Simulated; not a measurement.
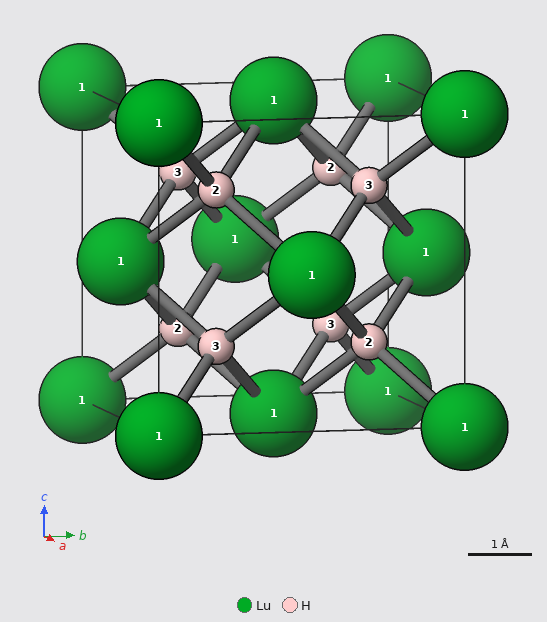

Fig. 1: The structure (ball-and-stick view of the cell 4 times as large as that of the calculation, set on its symmetry axes, seen slightly off an axis; atoms are numbered from 1 in the order of the input). An atom can appear more than once, as a periodic image. Near neighbours in the periodic cell (some may lie outside the picture): Lu has 8 H at 2.19 Å; H has 4 Lu at 2.19 Å.

# Run report: LuH2, single-point calculation

System: LuH2 (3 atoms in the cell).
Method: DFT PBEsol, scalar-relativistic, plane waves, PAW, no spin polarisation.

The structure was built on a prototype by a generator; it need not be a known phase. Figures and captions count atoms from 1; the log counts them from 0 in places.

Input file
```yaml
crystal:
  lattice:
    - [0.0, 2.52486204, 2.52486204]
    - [2.52486204, 0.0, 2.52486204]
    - [2.52486204, 2.52486204, 0.0]
  atoms:
    - { symbol: Lu, position: [0.0, 0.0, 0.0] }
    - { symbol: H, position: [0.25, 0.25, 0.25] }
    - { symbol: H, position: [0.75, 0.75, 0.75] }
basis:
  ecutwfc: 420
kpoints:
  mp_grid: { grid: [6, 6, 6] }
hamiltonian:
  xc: pbesol
scf:
  occupations: { method: gaussian, width: 0.1 }
output:
  forces: true
  stress: true
  eigenvalues: true
```

Run on 8 threads of AMD EPYC (Zen 3), 32 GiB of memory available, shared host.

Launch command:
```bash
dft run input.yaml --threads 8 --pin off --max-ram 14336MiB --backend cpu --events-out ev --progress --plain --runs-dir out
```

What the program printed
```
Engine: dft, x86_64-unknown-linux-gnu
Pseudopotentials: kind: paw
Pseudopotential: Lu, paw, valence charge 25, recommended cutoff 420 eV (normal), Lu.paw
Pseudopotential: H, paw, valence charge 1, recommended cutoff 420 eV (normal), H.paw
Functional definition: PBEsol
  exchange = pbesol_x
  correlation = pbesol_c
Crystal: 3 atoms, lattice volume = 32.192 Å³
Basis set: ecut = 420 eV, 609 PW (Γ), exchange–correlation on 48×48×48 points (8 copies of the dense FFT grid, shifted against one another)
Bands: 18, of which v1, the nominal top of the filled ones, is band 14 counted from 1 (13 counted from 0)
Symmetry: 48 space group operations
Space group: Fm-3m (ITA 225), of the structure as read, at distance tolerance 3.2e-5 Å
k-points: 16 of 216
Non-local potential: Lu, projectors of the file, l = 0: 3, l = 1: 2, l = 2: 2, l = 3: 3
Non-local potential: H, projectors of the file, l = 0: 2, l = 1: 1
PAW form: soft (Blöchl's): semilocal exchange-correlation on the pseudo side does not see the compensation charge
PAW frozen core: Lu, regenerated for the run's functional, and the local potential with it (the file was generated under x = pbe(κ = 0.804, μ = 0.2195149727645171), c = pbe(β = 0.06672455060314922))
PAW one-centre angular grid: Lu, 590 points (default); XC on 64 Gauss nodes
PAW one-centre angular grid: H, 110 points (default); XC on 64 Gauss nodes
Initial density: superposition of atomic densities (neutral atoms: chi_scale 0, normalization atom), corrected by the library's trained network
Initial wavefunctions: pseudopotential atomic-orbital guess
Functional: x = pbesol(κ = 0.804, μ = 0.12345679012345678), c = pbesol(β = 0.046)
SCF iter   1: F=—  HF=-14644.927416 eV  |F-HF|=—  |Δ(HF+E_count)|=         —  Δρ=7.03e-3  dr2=1.05e-2  ethr=1.77e-3  ⟨swp⟩=5.3  Hψ=1626  notcnv=0
preconditioner: auto → none  [insulator: Δε(μ)=0.467 eV  Ē_g=14.259 eV  σ=0.100 eV  W_gap=0.88  n_scr=14 (ndim 8)  ℏωp=32.7 eV  f_vac=0.000  D(μ)=0.65/eV (n_scr^D=0)  ε∞_Penn≈6.3]
SCF iter   2: F=—  HF=-14644.922057 eV  |F-HF|=—  |Δ(HF+E_count)|=   5.36e-3  Δρ=2.33e-3  dr2=9.88e-4  ethr=3.90e-5  ⟨swp⟩=2.4  Hψ=668  notcnv=0  defer=1
SCF iter   3: F=—  HF=-14644.921873 eV  |F-HF|=—  |Δ(HF+E_count)|=   1.85e-4  Δρ=2.91e-4  dr2=2.27e-5  ethr=3.66e-6  ⟨swp⟩=2.1  Hψ=437  notcnv=0  defer=1
SCF iter   4: F=—  HF=-14644.921872 eV  |F-HF|=—  |Δ(HF+E_count)|=   4.35e-7  Δρ=2.39e-4  dr2=8.58e-6  ethr=8.40e-8  ⟨swp⟩=3.0  Hψ=684  notcnv=0  defer=3
SCF iter   5: F=—  HF=-14644.921867 eV  |F-HF|=—  |Δ(HF+E_count)|=   5.09e-6  Δρ=9.35e-5  dr2=1.19e-6  ethr=3.18e-8  ⟨swp⟩=2.9  Hψ=638  notcnv=0  defer=3
SCF iter   6: F=—  HF=-14644.921867 eV  |F-HF|=—  |Δ(HF+E_count)|=   1.87e-7  Δρ=2.94e-5  dr2=1.22e-7  ethr=4.39e-9  ⟨swp⟩=2.3  Hψ=477  notcnv=0  defer=3
SCF iter   7: F=-14644.921867 eV  HF=-14644.921867 eV  |F-HF|=8.66e-10  |Δ(HF+E_count)|=   1.20e-8  Δρ=2.65e-6  dr2=1.13e-9  ethr=3.70e-10  ⟨swp⟩=9.3  Hψ=1726  notcnv=0
SCF 1 converged in 7 iterations: F = -14644.921867 eV  dr2 = 1.13e-9
  greatest PAW one-centre occupation: 0.998 electrons in one spin orbital (limit 2), on the Lu atom at site 0 (counted from 0), in its partial waves of l = 0
SCF converged after 7 iterations
Free energy (F): -14644.921867 eV
Harris-Foulkes:  -14644.921867 eV  (|F-HF|=8.66e-10)
Internal energy: -14644.918632 eV  (E = F + TS)
E sigma→0 (E₀):  -14644.920249 eV
Entropy (-TS):   -0.003235 eV (-1.078 meV/atom)
Fermi energy:    13.164254 eV
--- Per-component energies (eV) ---
  E_band       = -12.790745
  E_kinetic    = 447.835465
  E_local      = -6828.917526  (includes V_loc(G=0)·N_el)
  E_nonlocal   = 583.170160
  E_hartree    = 2859.197572
  E_xc         = -235.572366
  E_vxc        = -282.428883  (∫ρ·V_xc dr)
  E_paw        = -7255.658105  (= ΣΔE_a)
  E_vpaw       = 349.156776  (= ΣTr[D̂ρ^β])
  E_aug_tail   = -0.002326  (compensation charges beyond the density's cutoff)
  E_ewald      = -4216.163673
  E_core_change = 1.192168  (= ΣΔE_core)
  E_smearing   = -0.003235  (= −TS)
  E_closure    = -0.000000  (closes the sum)
  Σ components = -14644.921867   (vs F -14644.921867, Δ=0.00e0)
--- Forces (eV/Å), atoms counted from 1 ---
  atom   1  Lu    -0.00000000     0.00000000     0.00000000
  atom   2  H      0.00000000     0.00000000     0.00000000
  atom   3  H      0.00000000     0.00000000    -0.00000000
  max |Σ_I F_I| component: 2.53e-19 eV/Å
--- Stress (GPa, compression-positive) ---
       -4.853696       0.000000       0.000000
       -0.000000      -4.853696      -0.000000
        0.000000       0.000000      -4.853696
  P = ⅓ Tr σ = -4.8537 GPa (-48.537 kbar)
--- Band table (eV; the first three rows and the last of 16) ---
  k-point 0: bands = ["-43.1305", "-13.6647", "-13.6647", "-13.6647", "3.7522", "7.7771", "8.0714", "8.0714", "8.0714", "8.1384", "8.1384", "8.1384", "12.5579", "14.3717", "14.3717", "14.3717", "17.1704", "17.1704"]
  k-point 1: bands = ["-43.1253", "-13.7754", "-13.6784", "-13.6784", "4.3648", "7.7759", "8.0685", "8.0812", "8.0812", "8.1200", "8.1200", "8.1390", "10.7892", "14.6619", "14.6619", "16.7916", "16.8875", "16.8875"]
  k-point 2: bands = ["-43.1150", "-13.9883", "-13.7057", "-13.7057", "5.7273", "7.7820", "8.0772", "8.0784", "8.0784", "8.1118", "8.1118", "8.1403", "9.3996", "14.6600", "14.6600", "17.5606", "17.5606", "18.1475"]
  k-point 15: bands = ["-43.1030", "-14.0145", "-13.8776", "-13.8106", "7.8098", "7.8335", "8.0691", "8.0733", "8.0773", "8.1031", "8.1087", "8.3009", "8.7791", "11.4895", "15.4978", "18.9703", "19.2068", "19.4547"]
```

Summary

```json
{"quantity": "outcome", "value": "converged"}
{"quantity": "space group (tolerance 0.01 Å)", "value": "Fm-3m (225)"}
{"quantity": "electrons treated", "value": "27"}
{"quantity": "free energy", "value": "−14644.9219 eV"}
{"quantity": "Fermi energy", "value": "13.164 eV"}
{"quantity": "gap on the k-point mesh", "value": "none (metallic)"}
{"quantity": "pressure", "value": "−4.85 GPa"}
{"quantity": "largest force (length of the vector)", "value": "under 0.001 eV/Å"}
{"quantity": "wall time", "value": "0.71 s (CPU time 2.1 s)"}
{"quantity": "peak memory", "value": "0.36 GiB"}
```
